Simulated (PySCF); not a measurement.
## Polarizability calculation of C₃H₅

C₃H₅, multiplicity 2, SMILES [CH]1CC1, computed with B3LYP/aug-cc-pVDZ, UKS (PySCF 2.14.0).

The geometry comes from this level: PBE0-D4/def2-TZVP.

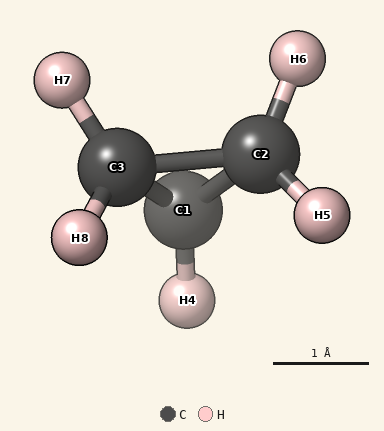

**Figure 1.** The structure as given in the input (ball-and-stick view, seen at a tilt; atoms are numbered from 1 in the order of the input). Bond lengths as drawn: C–C 1.46 to 1.52 Å and C–H 1.08 to 1.09 Å.

The input (job.py)
```python
import numpy
from pyscf import gto, dft
from pyscf.prop.polarizability import uks

system = gto.M(
    atom='''
C     -1.743083    -0.448432    -0.394764
C      0.070676     1.434113     0.480746
C      0.838283    -1.306179     0.054235
H     -2.967815    -0.538005    -2.023141
H      0.734348     2.869738    -0.829590
H     -0.025889     2.073974     2.429432
H      1.234369    -2.426030     1.729099
H      2.033156    -1.767272    -1.551276
''',
    max_memory=1860,
    verbose=3,
    basis='aug-cc-pvdz',
    spin=1,
    unit='bohr',
)

ks = dft.UKS(system)
ks.xc = 'b3lyp'
ks.conv_tol = 1e-10
ks.grids.level = 5
ks.kernel()
if not ks.converged:
    ks = ks.newton().run(ks.mo_coeff, ks.mo_occ)

energy = ks.e_tot
print('Final energy', energy)
pol = uks.Polarizability(ks)
alpha = pol.polarizability()
print('isotropic polarizability %.4f bohr^3' % (numpy.trace(alpha) / 3))
alpha_w = pol.polarizability_with_freq(freq=0.0774)
```

Machine: 1 thread of Arm Neoverse V2, 128 GiB of memory available, shared host.

Command:
```bash
OMP_NUM_THREADS=1 python job.py
```

Log
```
WARN: HOMO -0.19938668297113 >= LUMO -0.199386682971129

converged SCF energy = -117.226595224968  <S^2> = 0.75334406  2S+1 = 2.0033413
Final energy -117.22659522496764
isotropic polarizability 36.2930 bohr^3
```

Summary

| quantity | value |
| --- | --- |
| outcome | converged |
| total energy | −117.226595 hartree |
| basis functions | 114 |
| ⟨S²⟩ | 0.753 |
| dipole moment | 0.61 D |
| wall time | 4.5 min |
| peak memory | 0.84 GiB |
